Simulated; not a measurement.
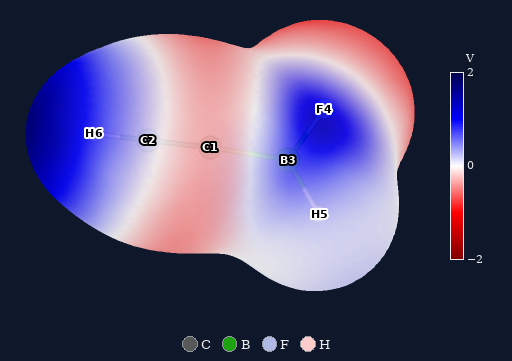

Figure. C$_{2}$H$_{2}$BF (SMILES C#CBF). The molecular electrostatic potential painted on the density surface at 0.001 e/bohr³, seen at a tilt; red is negative and blue positive.

Geometry: B3LYP/6-31G*.

Computed with isolated molecule in a Gaussian basis; Kohn-Sham density functional theory, functional PBE0.

```tsv
atom	x (Å)	y (Å)	z (Å)
C	0.4981	0.6223	-1.0506
C	0.1845	-0.1525	-1.9318
B	0.9479	1.5533	0.0638
F	0.2107	2.6124	0.3811
H	1.9548	1.3718	0.6795
H	-0.1013	-0.8271	-2.7087
```

Which sites attract a positive test charge, and which a negative one?

A positive charge is drawn to the negative regions and a negative charge to the positive ones. The most negative region (about −0.7 V) lies over F4, the most positive (about +1.7 V) over H6.

How polar is the molecule by this calculation?

Its dipole moment is 1.67 D.

The run behind this (6 atoms in its input) took 5.1 s of wall time on one thread of Arm Neoverse V1. Launch command: `dft run input.yaml --threads 1 --pin off --max-ram 2610MiB --events-out events.jsonl --progress --plain --runs-dir runs`. The host was shared, and the program was a development build.
